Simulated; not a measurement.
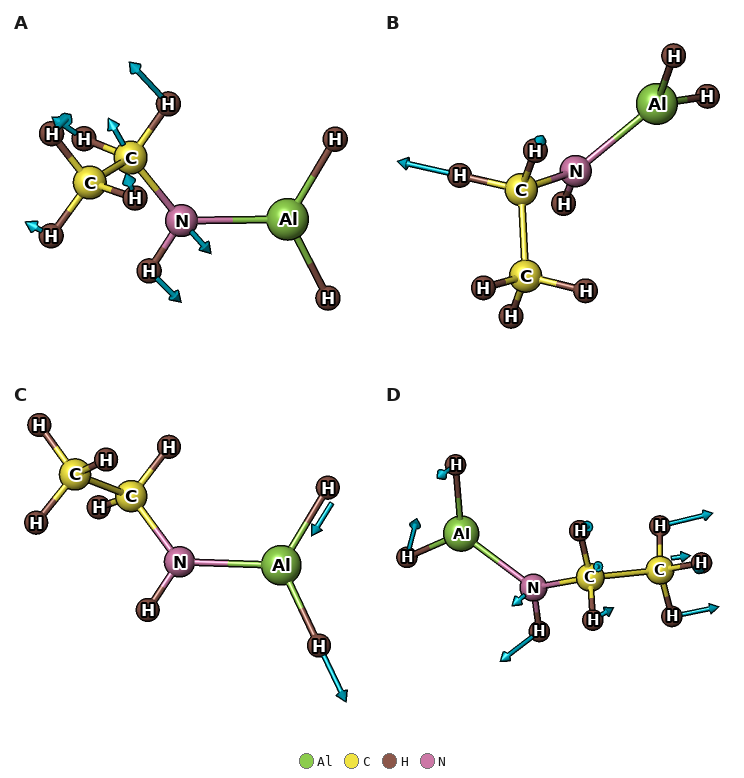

4 normal modes of one molecule or complex, as arrows. Harmonic vibrations computed with RKS PBE0-D4/def2-TZVP at a stationary point of the same level.

Match the panels to the wavenumbers 404 cm⁻¹, 1171 cm⁻¹, 1937 cm⁻¹, 3003 cm⁻¹.

A: 1171 cm⁻¹
B: 3003 cm⁻¹, C–H stretching
C: 1937 cm⁻¹, out-of-phase stretching of 2 Al–H bonds
D: 404 cm⁻¹

Time and hardware: the PBE0-D4/def2-TZVP vibrational analysis behind this (12 atoms in its input) needed 1.8 min on 4 threads of Arm Neoverse V2. The host was shared, so the time is rough. The program was a development build.
